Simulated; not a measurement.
## Strength of the O–Si bond: CH8O4Si2 → SiH(CH3)(OH)O + SiH(OH)2

Gas-phase species: CH8O4Si2 `C[SiH](O)O[SiH](O)O`, singlet; SiH(CH3)(OH)O, doublet; SiH(OH)2, doublet. The bond broken is the one whose loss leaves SiH(CH3)(OH)O `C[SiH]([O])O`, relaxed to its own shape; its unpaired electron may spread away from that site.

Shapes, held fixed at every level: PBE0-D4/def2-TZVP. Flexible molecules stand in one conformer, not always the lowest. Programs: an electronic-structure code. Electronic energies: no zero-point or thermal term.

```
               level                    kind  ΔE (kJ/mol)  less CCSD(T)/CBS estimate
    SPW92/def2-TZVPP                     LDA       +618.2                       +4.0
 BHLYP-D4/def2-TZVPP           global hybrid       +583.5                      -30.7
  wB97X-V/def2-TZVPP  range-separated hybrid       +593.7                      -20.5
   B2PLYP/def2-TZVPP           double hybrid       +585.3                      -28.9
    CCSD(T)/def2-SVP   coupled cluster or CI       +577.4                      -36.8
       CCSD/def2-SVP   coupled cluster or CI       +574.6                      -39.6
  CCSD(T)/def2-TZVPP   coupled cluster or CI       +599.8                      -14.4
CCSD(T)/CBS estimate   coupled cluster or CI       +614.2                        0.0
```

The highest level, CCSD(T)/CBS estimate, gives ΔE = +614.2 kJ/mol; the levels span +574.6 to +618.2. The column of differences is taken from that level and isn't an error. No measured value is set beside it here. Open shells run unrestricted. The CBS estimate extrapolates MP2 from def2-TZVPP and def2-QZVPP and adds CCSD(T) − MP2 in the triple-zeta set, cores frozen.

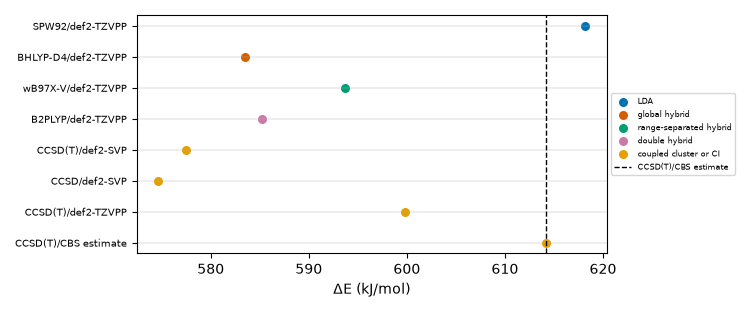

The values of the table, level by level.

Run times: 23 timed runs behind this (inputs of 6 to 15 atoms) took 1.4 s to 3.1 min of wall time each (median 8 s), on 2 to 4 threads of AMD EPYC 7B13 (where recorded), plus one NVIDIA H100 GPU for 7 of the runs. Some hosts and some GPUs were shared, and the program was a development build.
